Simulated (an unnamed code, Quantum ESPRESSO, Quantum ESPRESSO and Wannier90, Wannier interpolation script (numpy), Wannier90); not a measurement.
# Spin Hall response of free-standing triangular Mo monolayer, spacing 3.069 A

How well does free-standing triangular Mo monolayer, spacing 3.069 A turn a charge current into a spin current?

Method: PBE, plane waves, spinors with spin–orbit coupling; Wannier interpolation, in Quantum ESPRESSO and Wannier90.

## (1) Starting point

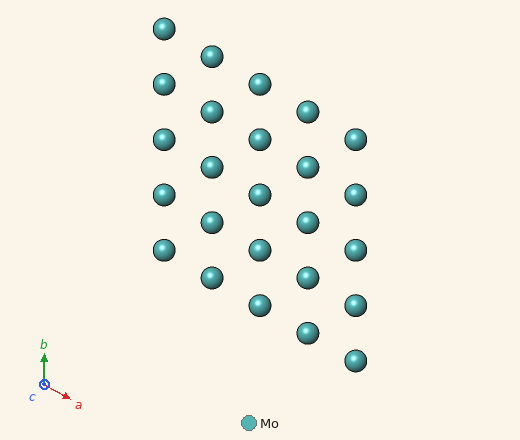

The cell as given, from above (molybdenum teal). 4×4×1 cells are drawn. Some periodic images of atoms are drawn too.

The cell holds 1 atom: 1 Mo. Its edges and angles: a = 3.069 Å, b = 3.069 Å, c = 14.000 Å, α = 90.0°, β = 90.0°, γ = 120.0°. model lattice. Vacuum lies along c.

 

## (2) Self-consistent run

Anomalous and spin Hall currents need spin–orbit coupling here, so the states are spinors from the start. The run fixes the density and the energy scale for the windows of the Wannier step. With the coupling on, the direction of the moments lowers the symmetry and decides which components may be finite.

Starting order: parallel moments, majority spin along (0.00, 0.00, 1.00).

scf.in

```
&control
  calculation = 'scf', prefix = 'w', outdir = './tmp', pseudo_dir = './pseudo'
/
&system
  ibrav = 0, nat = 1, ntyp = 1
  ecutwfc = 54
  occupations = 'smearing', smearing = 'gauss', degauss = 0.009996
  nbnd = 29
  noncolin = .true., lspinorb = .true.
  starting_magnetization(1) = 0.107, angle1(1) = 0.0000, angle2(1) = 0.0000
/
&electrons
  conv_thr = 1e-09, mixing_beta = 0.4, mixing_mode = 'plain', electron_maxstep = 100
/
CELL_PARAMETERS angstrom
 3.06900000 0.00000000 0.00000000
 -1.53450000 2.65783200 0.00000000
 0.00000000 0.00000000 14.00000000
ATOMIC_SPECIES
 Mo 1.0 Mo.upf
ATOMIC_POSITIONS crystal
 Mo 0.00000000 0.00000000 0.50000000
K_POINTS automatic
 8 8 1 0 0 0
```

On the command line:

```sh
OMP_NUM_THREADS=1 mpirun -n 2 pw.x -nk 2 -in scf.in > scf.out
```

Log:

```text
[excerpt: banner, timings and solver notes left out]
Program PWSCF v.7.5 starts
     bravais-lattice index     =            0
     lattice parameter (alat)  =       5.7996  a.u.
     unit-cell volume          =     770.6356 (a.u.)^3
     number of atoms/cell      =            1
     number of atomic types    =            1
     number of electrons       =        14.00
     number of Kohn-Sham states=           29
     kinetic-energy cutoff     =      54.0000  Ry
     charge density cutoff     =     216.0000  Ry
     scf convergence threshold =      1.0E-09
     mixing beta               =       0.4000
     number of iterations used =            8  plain     mixing
     Exchange-correlation= PBE
                           (   1   4   3   4   0   0   0)
     Noncollinear calculation with spin-orbit
     celldm(1)=   5.799569  celldm(2)=   0.000000  celldm(3)=   0.000000
     celldm(4)=   0.000000  celldm(5)=   0.000000  celldm(6)=   0.000000
     crystal axes: (cart. coord. in units of alat)
               a(1) = (   1.000000   0.000000   0.000000 )
               a(2) = (  -0.500000   0.866025   0.000000 )
               a(3) = (   0.000000   0.000000   4.561746 )
     reciprocal axes: (cart. coord. in units 2 pi/alat)
               b(1) = (  1.000000  0.577350 -0.000000 )
               b(2) = (  0.000000  1.154701  0.000000 )
               b(3) = (  0.000000 -0.000000  0.219214 )
     PseudoPot. # 1 for Mo read from file:
     ./pseudo/Mo.upf
     Pseudo is Norm-conserving + core correction, Zval = 14.0
     Generated using ONCVPSP code by D. R. Hamann
     atomic species   valence    mass     pseudopotential
     Mo               14.00     1.00000     Mo( 1.00)
     24 Sym. Ops., with inversion, found
   Cartesian axes
     site n.     atom                  positions (alat units)
         1        Mo     tau(   1) = (   0.0000000   0.0000000   2.2808732  )
     number of k points=    10  Gaussian smearing, width (Ry)=  0.0100
                       cart. coord. in units 2pi/alat
        k(    1) = (   0.0000000   0.0000000   0.0000000), wk =   0.0156250
        k(    2) = (   0.0000000   0.1443376   0.0000000), wk =   0.0937500
        k(    3) = (   0.0000000   0.2886751   0.0000000), wk =   0.0937500
        k(    4) = (   0.0000000   0.4330127   0.0000000), wk =   0.0937500
        k(    5) = (   0.0000000  -0.5773503   0.0000000), wk =   0.0468750
        k(    6) = (   0.1250000   0.2165063   0.0000000), wk =   0.0937500
        k(    7) = (   0.1250000   0.3608439   0.0000000), wk =   0.1875000
        k(    8) = (   0.1250000   0.5051815   0.0000000), wk =   0.1875000
[... cut ...]
          k = 0.1250 0.3608 0.0000 (  5163 PWs)   bands (ev):
   -62.1192 -62.1190 -37.8560 -37.8559 -35.4553 -35.4552 -35.1927 -35.1925
    -2.9932  -2.9930  -2.1134  -2.1133  -1.6953  -1.6951  -1.0581  -1.0580
    -0.2794  -0.2792   1.2331   1.2333   3.5334   3.5334   5.4551   5.4554
     6.8183   6.8184   7.0961   7.0969   9.3939
          k = 0.1250 0.5052 0.0000 (  5171 PWs)   bands (ev):
   -62.1062 -62.1061 -37.8871 -37.8870 -35.4889 -35.4889 -35.2460 -35.2458
    -3.2116  -3.2113  -2.4190  -2.4189  -0.7084  -0.7082  -0.5070  -0.5068
    -0.2315  -0.2313   2.7761   2.7763   5.1656   5.1656   6.2182   6.2183
     7.4160   7.4163   8.1458   8.1458   8.8791
          k = 0.2500 0.4330 0.0000 (  5163 PWs)   bands (ev):
   -62.1061 -62.1060 -37.8852 -37.8850 -35.4701 -35.4701 -35.2676 -35.2674
    -2.3115  -2.3113  -2.1761  -2.1760  -1.6734  -1.6732  -0.9246  -0.9245
    -0.6622  -0.6622   3.1055   3.1056   5.1559   5.1559   7.0637   7.0640
     7.5147   7.5149   8.4446   8.4447   8.7011
          k = 0.2500 0.5774 0.0000 (  5173 PWs)   bands (ev):
   -62.1009 -62.1008 -37.8973 -37.8972 -35.4705 -35.4704 -35.3053 -35.3051
    -2.3345  -2.3343  -2.0872  -2.0871  -1.3032  -1.3031  -1.1203  -1.1201
    -0.5538  -0.5537   4.9179   4.9179   5.4810   5.4812   6.6038   6.6038
     7.6627   7.6628   8.4484   8.4485   9.2711
     the Fermi energy is    -1.0932 ev
!    total energy              =    -140.24785505 Ry
     estimated scf accuracy    <          5.6E-10 Ry
     smearing contrib. (-TS)   =      -0.00193472 Ry
     internal energy E=F+TS    =    -140.24592033 Ry
     The total energy is F=E-TS. E is the sum of the following terms:
     one-electron contribution =    -322.85028635 Ry
     hartree contribution      =     158.78417141 Ry
     xc contribution           =     -20.20329599 Ry
     ewald contribution        =      44.02349059 Ry
     total magnetization       =     0.00    -0.00    -0.00 Bohr mag/cell
     absolute magnetization    =     0.00 Bohr mag/cell
     convergence has been achieved in  33 iterations
     XML data file, charge density, pseudopotentials, collected wavefunctions
     Called by init_run:
     Called by electrons:
     Called by c_bands:
     Called by *egterg:
     Called by h_psi:
                                        0.00s GPU  (     645 calls)
     General routines
     Parallel routines
=------------------------------------------------------------------------------=
   JOB DONE.
=------------------------------------------------------------------------------=
=------------------------------------------------------------------------------=
   JOB DONE.
=------------------------------------------------------------------------------=
```

Run time: 66 s. Hardware: 2 MPI ranks of Arm Neoverse V2, shared host.

This step gave:

* Fermi energy: -1.093 eV
* magnetization: 0, 0, 0 μB
* absolute magnetization: 0 μB

Spin moment in the sphere by atom:

```csv
atom,x (μB),y (μB),z (μB),size
Mo1,0.0000,0.0000,-0.0002,0.0002
```

The moments are lost.

## (3) States along a path

A path that lies mostly off the mesh serves as the test of the interpolation.

bands.in

```
&control
  calculation = 'bands', prefix = 'w', outdir = './tmp', pseudo_dir = './pseudo', verbosity = 'low'
/
&system
  ibrav = 0, nat = 1, ntyp = 1
  ecutwfc = 54
  occupations = 'smearing', smearing = 'gauss', degauss = 0.009996
  nbnd = 29
  noncolin = .true., lspinorb = .true.
  starting_magnetization(1) = 0.107, angle1(1) = 0.0000, angle2(1) = 0.0000
/
&electrons
  conv_thr = 1e-09, mixing_beta = 0.4, mixing_mode = 'plain', electron_maxstep = 100, diago_full_acc = .true.
/
CELL_PARAMETERS angstrom
 3.06900000 0.00000000 0.00000000
 -1.53450000 2.65783200 0.00000000
 0.00000000 0.00000000 14.00000000
ATOMIC_SPECIES
 Mo 1.0 Mo.upf
ATOMIC_POSITIONS crystal
 Mo 0.00000000 0.00000000 0.50000000
K_POINTS crystal_b
4
 0.00000000 0.00000000 0.00000000 10
 0.50000000 0.00000000 0.00000000 10
 0.33333333 0.33333334 0.00000000 10
 0.00000000 0.00000000 0.00000000 10
```

On the command line:

```sh
OMP_NUM_THREADS=1 mpirun -n 2 pw.x -nk 2 -in bands.in > bands.out
```

Log:

```text
[excerpt: banner, timings and solver notes left out]
[banner, memory and clock lines left out]
     bravais-lattice index     =            0
     lattice parameter (alat)  =       5.7996  a.u.
     unit-cell volume          =     770.6356 (a.u.)^3
     number of atoms/cell      =            1
     number of atomic types    =            1
     number of electrons       =        14.00
     number of Kohn-Sham states=           29
     kinetic-energy cutoff     =      54.0000  Ry
     charge density cutoff     =     216.0000  Ry
     Exchange-correlation= PBE
[...]
-0.3886  -0.3884   0.3350   0.3351   0.6813   0.6814   3.3106   3.3113
     4.3254   4.3258   5.0748   5.0754   7.8326
          k = 0.0000 0.0000 0.0000 (  5149 PWs)   bands (ev):
   -62.1583 -62.1581 -37.7710 -37.7707 -35.3750 -35.3750 -34.9976 -34.9975
    -5.0455  -5.0453  -2.0134  -2.0132  -1.3034  -1.3033  -1.1172  -1.1170
    -0.0800  -0.0799   0.3034   0.3036   0.4150   0.4151   3.2433   3.2439
     4.2341   4.2345   5.0117   5.0123   7.7413
     XML data file, pseudopotentials, collected wavefunctions
                                        0.00s GPU  (    1225 calls)
                                        0.00s GPU  (    1225 calls)
```

It took 64 s on 2 MPI ranks; 2.1 min of CPU time.

## (4) States on the Wannier mesh

This interface needs every point of a uniform mesh, without symmetry, and many empty states for the outer window.

nscf.in

```
&control
  calculation = 'nscf', prefix = 'w', outdir = './tmp', pseudo_dir = './pseudo', verbosity = 'low'
/
&system
  ibrav = 0, nat = 1, ntyp = 1
  ecutwfc = 54
  occupations = 'smearing', smearing = 'gauss', degauss = 0.009996
  nbnd = 89
  noncolin = .true., lspinorb = .true.
  starting_magnetization(1) = 0.107, angle1(1) = 0.0000, angle2(1) = 0.0000
  nosym = .true., noinv = .true.
/
&electrons
  conv_thr = 1e-09, mixing_beta = 0.4, mixing_mode = 'plain', electron_maxstep = 100, diago_full_acc = .true.
/
CELL_PARAMETERS angstrom
 3.06900000 0.00000000 0.00000000
 -1.53450000 2.65783200 0.00000000
 0.00000000 0.00000000 14.00000000
ATOMIC_SPECIES
 Mo 1.0 Mo.upf
ATOMIC_POSITIONS crystal
 Mo 0.00000000 0.00000000 0.50000000
K_POINTS crystal
25
 0.0000000000 0.0000000000 0.0000000000 0.04000000
 0.0000000000 0.2000000000 0.0000000000 0.04000000
 0.0000000000 0.4000000000 0.0000000000 0.04000000
 ... (the rest of the uniform mesh)
```

On the command line:

```sh
OMP_NUM_THREADS=1 mpirun -n 2 pw.x -nk 2 -in nscf.in > nscf.out
```

Log:

```text
[excerpt: banner, timings and solver notes left out]
[banner, memory and clock lines left out]
     bravais-lattice index     =            0
     lattice parameter (alat)  =       5.7996  a.u.
     unit-cell volume          =     770.6356 (a.u.)^3
     number of atoms/cell      =            1
     number of atomic types    =            1
     number of electrons       =        14.00
     number of Kohn-Sham states=           89
     kinetic-energy cutoff     =      54.0000  Ry
     charge density cutoff     =     216.0000  Ry
[...]
18.5327  18.5337  18.7076  18.7076  19.1150  19.1152  19.5653  19.5669
    20.5293  20.5294  20.8788  20.8801  22.1269  22.1290  22.8065  22.8076
    23.2296  23.2299  23.5141  23.5153  23.8413  23.8419  24.9743  24.9747
    25.0898  25.0921  25.5042  25.5046  25.9623  25.9623  27.1785  27.1797
    27.5434
     the Fermi energy is    -1.0198 ev
     (compare with:    -1.0932 eV, computed in scf)
     XML data file, pseudopotentials, collected wavefunctions
                                        0.00s GPU  (    1360 calls)
                                        0.00s GPU  (    1360 calls)
```

The job ended after 4.1 min (2 MPI ranks).

## (5) The interface to Wannier90

Overlaps between neighbouring points give spreads and the position operator; the spin matrices serve the spin current.

pw2wan.in

```
&inputpp
  outdir = './tmp', prefix = 'w', seedname = 'w'
  write_mmn = .true., write_amn = .true., write_spn = .true., spn_formatted = .true.
/
```

On the command line:

```sh
OMP_NUM_THREADS=1 mpirun -n 2 pw2wannier90.x -in pw2wan.in > pw2wannier90.out
```

Log:

```text
[excerpt: banner, timings and solver notes left out]
[banner, memory and clock lines left out]
     Reading nscf_save data
     ./tmp/w.save/
     IMPORTANT: XC functional enforced from input :
     Exchange-correlation= PBE
                           (   1   4   3   4   0   0   0)
     Any further DFT definition will be discarded
     Please, verify this is what you really want
     Reading collected, re-writing distributed wavefunctions
      Spin CASE ( non-collinear )
  Wannier mode is: standalone
  -----------------
  *** Reading nnkp
  -----------------
[...]
0.000000    0.000000    2.280873  1  1  1    1.000000
[... cut ...]
  *** Compute  A projections
  Number of local k points =       25
  AMN calculated
  ---------------
  *** Compute  M
  ---------------
  Number of local k points =       25
  MMN calculated
  ------------------
  *** Compute  Spin
  ------------------
  Number of local k points =       25
  SPIN calculated
  *** Orbital terms are not computed
  *** SHC terms are not computed
  ----------------
  *** Write bands
  ----------------
  *** Plot info is not printed
  *** Parity info is not printed
  ------------
  *** Stop pp
  ------------
     Internal routines:
     Internal routines:
```

Wall time 29 s (2 MPI ranks); 57 s of CPU time.

## (6) Wannier90

The subspace is chosen for smoothness across the zone with the frozen states kept; with no localisation steps the functions are the projections of the trial orbitals on that subspace.

w.win

```
num_wann = 18
num_bands = 81
exclude_bands = 1-8
dis_win_max = 26.16
dis_froz_max = 1.91
dis_num_iter = 100
dis_conv_tol = 1e-7
dis_mix_ratio = 0.8
num_iter = 0
conv_tol = 1e-6
conv_window = 4
num_print_cycles = 50
guiding_centres = true
spinors = true
spn_formatted = true
write_u_matrices = true
begin projections
f=0.000000,0.000000,0.500000:s;p;d
end projections
begin unit_cell_cart
ang
 3.06900000 0.00000000 0.00000000
 -1.53450000 2.65783200 0.00000000
 0.00000000 0.00000000 14.00000000
end unit_cell_cart
begin atoms_frac
Mo 0.00000000 0.00000000 0.50000000
end atoms_frac
mp_grid = 5 5 1
begin kpoints
 0.0000000000 0.0000000000 0.0000000000
 0.0000000000 0.2000000000 0.0000000000
 0.0000000000 0.4000000000 0.0000000000
 ... (the rest of the uniform mesh)
end kpoints
```

On the command line:

```sh
OMP_NUM_THREADS=1 mpirun -n 2 wannier90.x w > wannier90.out
```

Log:

```text
[excerpt: banners, tables of k-points and intermediate centres left out]
                                    SYSTEM
                                    ------
                              Lattice Vectors (Ang)
                    a_1     3.069000   0.000000   0.000000
                    a_2    -1.534500   2.657832   0.000000
                    a_3     0.000000   0.000000  14.000000
                   Unit Cell Volume:     114.19641  (Ang^3)
                        Reciprocal-Space Vectors (Ang^-1)
                    b_1     2.047307   1.182013  -0.000000
                    b_2     0.000000   2.364027   0.000000
                    b_3     0.000000  -0.000000   0.448799
 *----------------------------------------------------------------------------*
 |   Site       Fractional Coordinate          Cartesian Coordinate (Ang)     |
 +----------------------------------------------------------------------------+
 | mo   1   0.00000   0.00000   0.50000   |    0.00000   0.00000   7.00000    |
 *----------------------------------------------------------------------------*
                                ------------
                                K-POINT GRID
                                ------------
[... cut ...]
 Final State
  WF centre and spread    1  (  0.000000,  0.000000,  7.000000 )     2.58473227
  WF centre and spread    2  (  0.000000, -0.000000,  7.000000 )     2.58466850
  WF centre and spread    3  (  0.000000, -0.000000,  7.000000 )     2.73447038
  WF centre and spread    4  ( -0.000000,  0.000000,  7.000000 )     2.73441430
  WF centre and spread    5  (  0.000000,  0.000000,  7.000000 )     2.94979793
  WF centre and spread    6  (  0.000000, -0.000000,  7.000000 )     2.94971968
  WF centre and spread    7  ( -0.000000,  0.000000,  7.000000 )     2.94979915
  WF centre and spread    8  ( -0.000000, -0.000000,  7.000000 )     2.94972090
  WF centre and spread    9  (  0.000000,  0.000000,  7.000000 )     1.16988069
  WF centre and spread   10  (  0.000000, -0.000000,  7.000000 )     1.16985741
  WF centre and spread   11  ( -0.000000, -0.000000,  7.000000 )     1.20126498
  WF centre and spread   12  (  0.000000,  0.000000,  7.000000 )     1.20125996
  WF centre and spread   13  ( -0.000000,  0.000000,  7.000000 )     1.20126499
  WF centre and spread   14  ( -0.000000,  0.000000,  7.000000 )     1.20125997
  WF centre and spread   15  ( -0.000000, -0.000000,  7.000000 )     0.97592602
  WF centre and spread   16  (  0.000000,  0.000000,  7.000000 )     0.97593262
  WF centre and spread   17  (  0.000000,  0.000000,  7.000000 )     0.97592604
  WF centre and spread   18  ( -0.000000, -0.000000,  7.000000 )     0.97593263
  Sum of centres and spreads ( -0.000000,  0.000000,126.000000 )    33.48582841
         Spreads (Ang^2)       Omega I      =    19.972634584
        ================       Omega D      =     0.000240758
                               Omega OD     =    13.512953068
    Final Spread (Ang^2)       Omega Total  =    33.485828410
 Writing checkpoint file w.chk... done
 *---------------------------------------------------------------------------*
 |                               PLOTTING                                    |
 *---------------------------------------------------------------------------*
 *===========================================================================*
 *===========================================================================*
 All done: wannier90 exiting
```

Wannier90's subspace iteration was stopped at its cap, which is common practice; the check of the interpolation is the first test of the model.

Numbers from this step:

```yaml
gauge_invariant_spread: 19.97 Å²
diagonal_spread: 2.41e-4 Å²
off_diagonal_spread: 13.51 Å²
total_spread: 33.49 Å²
```

(Continued in part 2 of 2.)

[Logs and program files are shortened in this print: banners, set-up blocks, solver, clock and traceback lines can be left out without a mark of their own.]

[Logs are printed without paths, hosts, clocks, repeated set-up lines and the standing remarks that a program may print on its own settings, such as how far it seeks lower states.]

[Hosts, paths, dates, database ids (printed as entryN), source tags and the programs' standing remarks are cut or masked in the printed files.]

[Where a cell is said to come from a database of computed structures, the database is the Materials Project.]

[Lattice constants of own cells that a recipe calls measured were typed without a cited source.]
